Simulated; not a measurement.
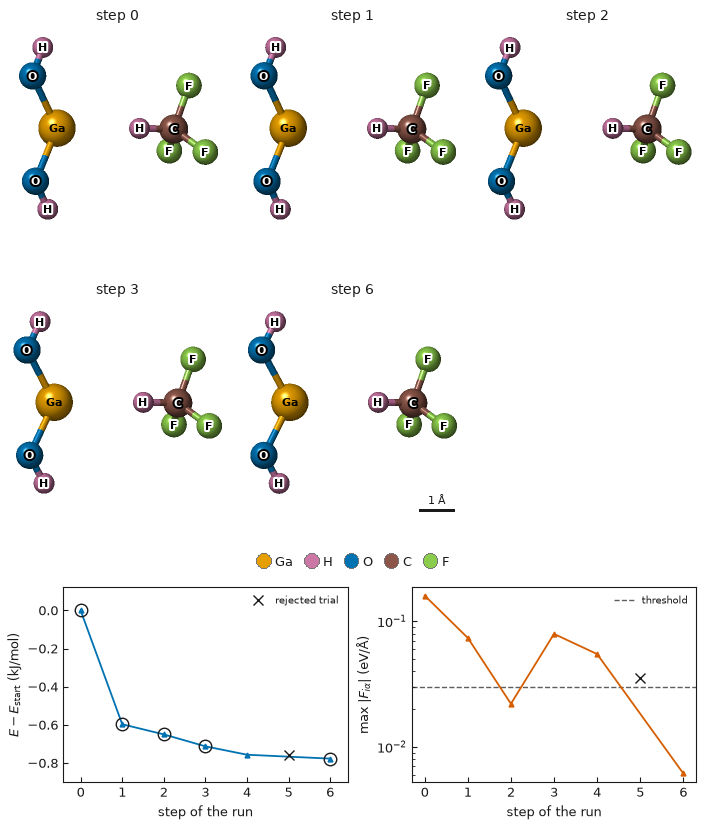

Frames of a relaxation of CH$_{3}$F$_{3}$GaO$_{2}$ (multiplicity 2), marked on the history of the run. A ball-and-stick model, seen at a tilt.

The run was meant to prepare an end point of a later path (reaction) calculation, from a guessed geometry; whether the relaxed structure still is that end point isn't judged here.

All numbers below come from UKS PBE/def2-SVP.

The input:
```yaml
crystal:
  periodic: [false, false, false]
  atoms:
    - { symbol: Ga, position_ang: [-0.041733, -0.45467, -0.41301] }
    - { symbol: H, position_ang: [0.013101, -0.190713, 2.344238] }
    - { symbol: O, position_ang: [1.43981, -0.283018, -1.457538] }
    - { symbol: H, position_ang: [2.265568, -0.482741, -0.973011] }
    - { symbol: O, position_ang: [-1.585082, -0.176323, -1.339825] }
    - { symbol: H, position_ang: [-2.379208, -0.299335, -0.784815] }
    - { symbol: C, position_ang: [0.017801, -0.028199, 3.448128] }
    - { symbol: F, position_ang: [-0.603624, -1.046804, 4.068636] }
    - { symbol: F, position_ang: [1.282248, 0.046594, 3.900226] }
    - { symbol: F, position_ang: [-0.618681, 1.116509, 3.752569] }
magnetization:
  spin_polarized: true
  initial_magnetization: 1
basis:
  gaussian: { orbitals: def2-SVP }
hamiltonian:
  xc: pbe
relax:
  f_tol: 0.03
  max_steps: 50
```

Launched with:
```bash
dft run input.yaml --threads 4 --pin off --max-ram 5120MiB --backend cpu --events-out ev --progress --plain --runs-dir out
```

> What happens along the run?

Over 5 accepted moves (6 points after the start) the energy falls by 0.78 kJ/mol. The largest force component goes from 0.16 to 0.0061 eV/Å. The line search rejected the trial step at point 5 of the run, counted from 0. The forces were under the threshold at step 2 (counted from 0), but the run went on from there. O5 moves most after the best rigid fit: 0.19 Å. Largest moves by element: O 0.19 Å, Ga 0.17 Å, F 0.16 Å, H 0.16 Å, C 0.15 Å. From step 0 to 1: Ga1 moves most (0.12 Å), energy −0.60 kJ/mol. From step 1 to 2: H6 moves most (0.02 Å), energy −0.05 kJ/mol. From step 2 to 3: Ga1 moves most (0.06 Å), energy −0.06 kJ/mol. From step 3 to 6: Ga1 moves most (0.04 Å), energy −0.06 kJ/mol.

```tsv
step	E − E(0), kJ/mol	largest force component, eV/Å	note
0	0.00	0.1604	
1	-0.60	0.0739	
2	-0.65	0.0221	
3	-0.71	0.0795	
4	-0.76	0.0549	
5	-0.76	0.0351	rejected
6	-0.78	0.0061
```

Limits of the set-up: the start holds two separate molecules, 2.8 Å apart at their closest, whose relative position is a soft coordinate and is computed without a dispersion correction.

Time and hardware: the PBE/def2-SVP relaxation behind this (10 atoms in its input) took 19 s on 4 threads of Arm Neoverse V1, with a peak memory of 0.21 GiB. The host was shared, so the time is rough. The program was a development build.
